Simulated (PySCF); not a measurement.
Geometry relaxation of C2H5AlCl

C2H5AlCl, multiplicity 2, computed with PBE0-D3(BJ)/def2-SVP geometry optimisation, gas phase (PySCF 2.14.0).

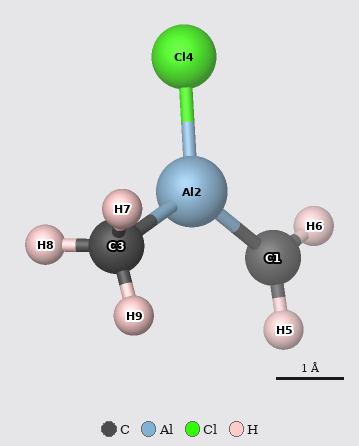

**Figure 1.** The structure as given in the input (ball-and-stick view, seen at a tilt; atoms are numbered from 1 in the order of the input). Sticks mark near contacts.

**The input**
```
{"job": {"xc": "PBE0", "basis": "def2-SVP", "d3": "d3bj", "grid": 1, "kind": "geom"}, "charge": 0, "multiplicity": 2}
C     -1.618654    -0.507044     0.269811
Al    -0.077531     0.601365    -0.160480
C      1.746849    -0.092249    -0.555810
Cl    -0.369407     2.615942    -0.200621
H     -1.619045    -1.588387     0.352697
H     -2.604856    -0.096131     0.474190
H      2.159440     0.363800    -1.462020
H      2.453347     0.144814     0.246221
H      1.771300    -1.174463    -0.693704
```

The first line tells a small driver script what to run in PySCF; the rest is the geometry in Å.

Hardware: 1 CPU thread, shared host.

Launch command:
```bash
OMP_NUM_THREADS=1 python <driver script> task.json out
```

**Log**
```
step   0  E = -781.23439503  max force = 0.037856
step   1  E = -781.23690010  max force = 0.005673
step   2  E = -781.23754194  max force = 0.003347
step   3  E = -781.23782459  max force = 0.001174
step   4  E = -781.23784493  max force = 0.000344
step   5  E = -781.23786042  max force = 0.000329
step   6  E = -781.23786498  max force = 0.000405
optimisation converged
```

**Trajectory as extended XYZ (Å, eV, eV/Å), 7 frames, from step=0 to step=6**
```
9
Properties=species:S:1:pos:R:3:forces:R:3 step=0 energy=-21258.47069
C    -1.6186   -0.5070    0.2698    0.5396   0.5430  -0.1526
Al   -0.0775    0.6014   -0.1605    0.5603  -1.9466  -0.0168
C     1.7469   -0.0922   -0.5558   -0.6912   0.3087   0.1095
Cl   -0.3694    2.6159   -0.2006   -0.2335   1.5133  -0.0303
H    -1.6191   -1.5884    0.3527    0.1029  -0.5122   0.0059
H    -2.6049   -0.0961    0.4742   -0.3446   0.2073   0.0633
H     2.1594    0.3638   -1.4620    0.0237   0.1488  -0.2276
H     2.4533    0.1448    0.2462    0.1123   0.1045   0.2752
H     1.7713   -1.1745   -0.6937   -0.0694  -0.3668  -0.0266
9
Properties=species:S:1:pos:R:3:forces:R:3 step=1 energy=-21258.53886
C    -1.6341   -0.4727   -0.4617    0.0040  -0.1592   0.2917
Al   -0.0443    0.5863   -0.2558   -0.1059   0.2128   0.0912
C     1.7442   -0.1155    0.0154    0.1351  -0.0794  -0.2180
Cl   -0.3309    2.6930   -0.3150    0.0580  -0.1144  -0.0094
H    -1.6118   -1.5737   -0.4371   -0.0366   0.0614  -0.1072
H    -2.6588   -0.0809   -0.3902    0.0469   0.0202  -0.1390
H     2.3906    0.2837   -0.7879    0.0304  -0.0396   0.0599
H     2.2224    0.1694    0.9672   -0.1252   0.0447  -0.0014
H     1.7686   -1.2160   -0.0628   -0.0068   0.0536   0.0322
9
Properties=species:S:1:pos:R:3:forces:R:3 step=2 energy=-21258.55633
C    -1.6291   -0.4827   -0.4286   -0.0685  -0.0433   0.1422
Al   -0.0445    0.5894   -0.2356   -0.0492   0.0337   0.0330
C     1.7483   -0.1153    0.0076    0.0686  -0.0100  -0.1721
Cl   -0.3224    2.6926   -0.3133    0.0253  -0.0766   0.0010
H    -1.6443   -1.5819   -0.4542    0.0704   0.0197  -0.0401
H    -2.6473   -0.0721   -0.4153   -0.0059   0.0555  -0.0725
H     2.4001    0.2751   -0.7940    0.0201  -0.0193   0.0403
H     2.2137    0.1837    0.9597   -0.0494   0.0329   0.0403
H     1.7715   -1.2152   -0.0541   -0.0113   0.0074   0.0279
9
Properties=species:S:1:pos:R:3:forces:R:3 step=3 energy=-21258.56402
C    -1.6421   -0.4790   -0.3975   -0.0018   0.0255   0.0087
Al   -0.0481    0.5798   -0.2193    0.0087   0.0028  -0.0221
C     1.7526   -0.1187   -0.0037   -0.0178   0.0032  -0.0604
Cl   -0.3087    2.6792   -0.3084    0.0028   0.0242   0.0088
H    -1.6412   -1.5753   -0.4596   -0.0178  -0.0282   0.0111
H    -2.6555   -0.0579   -0.4502    0.0187  -0.0121  -0.0092
H     2.4140    0.2646   -0.7988   -0.0021   0.0005   0.0106
H     2.1969    0.1991    0.9531   -0.0007   0.0071   0.0334
H     1.7781   -1.2184   -0.0435    0.0099  -0.0230   0.0190
9
Properties=species:S:1:pos:R:3:forces:R:3 step=4 energy=-21258.56457
C    -1.6414   -0.4785   -0.3969    0.0054   0.0051  -0.0050
Al   -0.0470    0.5814   -0.2244    0.0026  -0.0114  -0.0126
C     1.7517   -0.1203   -0.0059   -0.0069  -0.0047  -0.0177
Cl   -0.3046    2.6818   -0.3068    0.0015   0.0136   0.0046
H    -1.6449   -1.5760   -0.4525   -0.0052  -0.0011   0.0151
H    -2.6531   -0.0557   -0.4578   -0.0023  -0.0021  -0.0058
H     2.4180    0.2622   -0.7969    0.0047  -0.0011   0.0058
H     2.1895    0.1993    0.9545   -0.0044   0.0020   0.0064
H     1.7779   -1.2208   -0.0412    0.0046  -0.0004   0.0092
9
Properties=species:S:1:pos:R:3:forces:R:3 step=5 energy=-21258.56499
C    -1.6424   -0.4759   -0.3992    0.0038  -0.0045  -0.0159
Al   -0.0451    0.5815   -0.2347   -0.0027  -0.0131   0.0045
C     1.7511   -0.1237   -0.0080    0.0014  -0.0049   0.0169
Cl   -0.2964    2.6839   -0.3053    0.0005  -0.0013  -0.0033
H    -1.6527   -1.5744   -0.4357    0.0061   0.0118   0.0140
H    -2.6516   -0.0500   -0.4748   -0.0096   0.0056  -0.0027
H     2.4272    0.2579   -0.7907    0.0057  -0.0030   0.0002
H     2.1764    0.1987    0.9578   -0.0036   0.0007  -0.0097
H     1.7794   -1.2245   -0.0371   -0.0017   0.0086  -0.0039
9
Properties=species:S:1:pos:R:3:forces:R:3 step=6 energy=-21258.56512
C    -1.6436   -0.4727   -0.4031   -0.0001  -0.0049  -0.0127
Al   -0.0437    0.5809   -0.2405   -0.0026  -0.0037   0.0095
C     1.7506   -0.1266   -0.0073    0.0046  -0.0024   0.0208
Cl   -0.2901    2.6845   -0.3070    0.0005  -0.0072  -0.0071
H    -1.6570   -1.5716   -0.4223    0.0056   0.0097   0.0089
H    -2.6512   -0.0451   -0.4895   -0.0057   0.0053  -0.0031
H     2.4329    0.2545   -0.7848    0.0022  -0.0024  -0.0016
H     2.1687    0.1967    0.9614   -0.0008  -0.0006  -0.0090
H     1.7793   -1.2273   -0.0348   -0.0038   0.0064  -0.0057
```

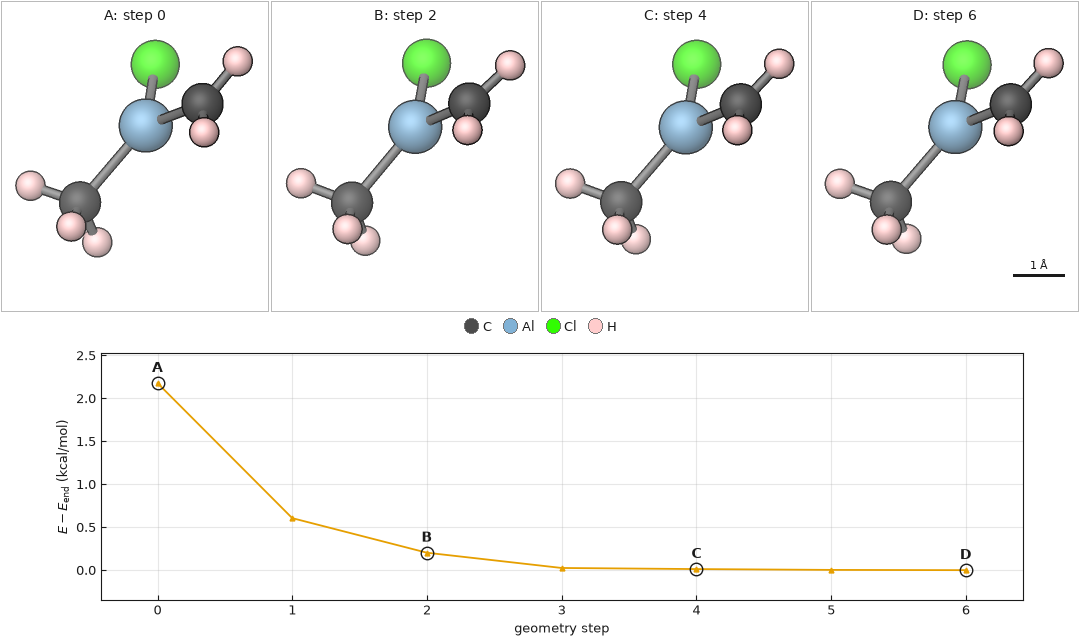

**Figure 2.** Frames of the relaxation (ball-and-stick view, seen at a tilt) above the curves, on which the letters mark them (steps are counted from 0).

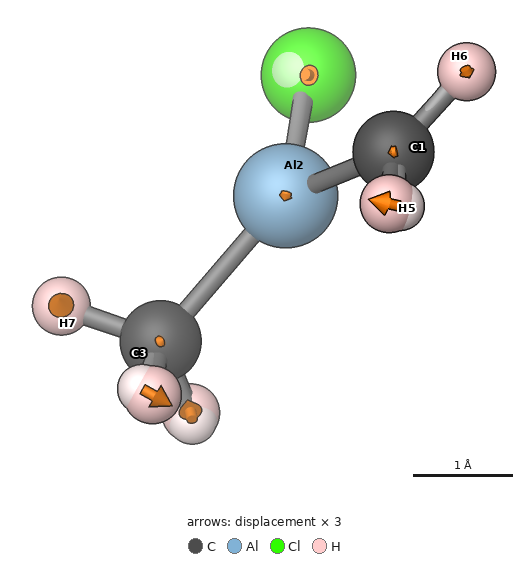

**Figure 3.** Start (faint) and end (solid) with the displacements as orange arrows, magnified 3 times (ball-and-stick view, seen at a tilt). The two geometries are laid on each other by the best rigid fit. The largest moves after the best rigid fit, 0.12 Å, are those of H7 and H9. By element the largest moves are H 0.12 Å, Cl 0.08 Å, Al 0.03 Å, C 0.03 Å. Distances before and after: Al2–Cl4 2.036 → 2.119 Å, Al2–C3 1.991 → 1.943 Å, C1–Al2 1.946 → 1.922 Å, C1–H5 1.085 → 1.099 Å. After 6 geometry steps the energy has fallen by 2.18 kcal/mol. The largest force component goes from 1.9 to 0.021 eV/Å. (Atoms are counted from 1 in the order of the input.)

**Results in brief**

```csv
quantity,value
outcome,converged
total energy,−781.237865 hartree
⟨S²⟩,0.753
dipole moment,2.10 D
point group,C1
wall time,26 s
peak memory,0.4 GiB
```

Hardware: one thread of Arm Neoverse V1. The machine was shared with other jobs.
